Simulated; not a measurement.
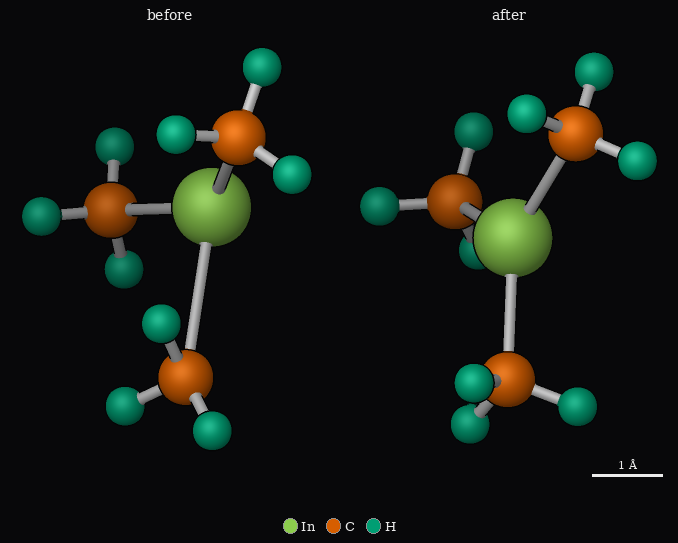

The structure of C$_{3}$H$_{9}$In before (left) and after (right) a relaxation, at one scale.

The picture is a ball-and-stick view, seen from a free direction.



All numbers below come from an electronic-structure code, RKS PBE0-D4/def2-TZVP.

The input:
```yaml
crystal:
  periodic: [false, false, false]
  atoms:
    - {symbol: In, position_ang: [-0.293905, -0.415928, -0.953403]}
    - {symbol: C, position_ang: [0.652956, -2.268246, -0.454329]}
    - {symbol: C, position_ang: [-2.084989, 0.310840, -1.866311]}
    - {symbol: C, position_ang: [-0.672695, 0.471181, 1.516894]}
    - {symbol: H, position_ang: [1.512833, -2.079765, 0.188973]}
    - {symbol: H, position_ang: [-0.044442, -2.923191, 0.068864]}
    - {symbol: H, position_ang: [0.993200, -2.770685, -1.360828]}
    - {symbol: H, position_ang: [-2.031489, 0.178139, -2.947571]}
    - {symbol: H, position_ang: [-2.196453, 1.373677, -1.649788]}
    - {symbol: H, position_ang: [-2.958547, -0.223034, -1.490428]}
    - {symbol: H, position_ang: [-1.600080, 0.182182, 1.009073]}
    - {symbol: H, position_ang: [-0.984989, 1.333232, 2.119651]}
    - {symbol: H, position_ang: [-0.412654, -0.335117, 2.205771]}
basis:
  gaussian: {orbitals: def2-TZVP}
hamiltonian: {xc: pbe0, dispersion: d4}
relax: {f_tol: 0.005, max_steps: 200}
```

Launched with:
```bash
dft run in.yaml --threads 4 --pin off --events-out ev --progress --plain --max-ram 66560MiB --backend cuda --devices 0, --max-vram 37GiB
```

### Summarise the run.

Over 9 geometry steps the energy falls by 1.852 eV. The largest force component goes from 2.7 to 0.0014 eV/Å. The largest move after the best rigid fit is that of H11, 1.07 Å. By element the largest moves are H 1.07 Å, In 0.82 Å, C 0.33 Å. Near-neighbour distances that change, for instance: In1–C4 2.652 → 2.164 Å, In1–C2 2.139 → 2.163 Å. Among the angles between lasting bonds that change: In1–C4–H11 66.5° → 110.2°, In1–C4–H12 144.6° → 109.8°, C2–In1–C4 97.8° → 120.0°. The run took about 14 s of wall time on a shared GPU.

Hardware used: one NVIDIA H100 GPU, with 4 threads of AMD EPYC 7R13. The host and GPU were shared, and the program was a development build.
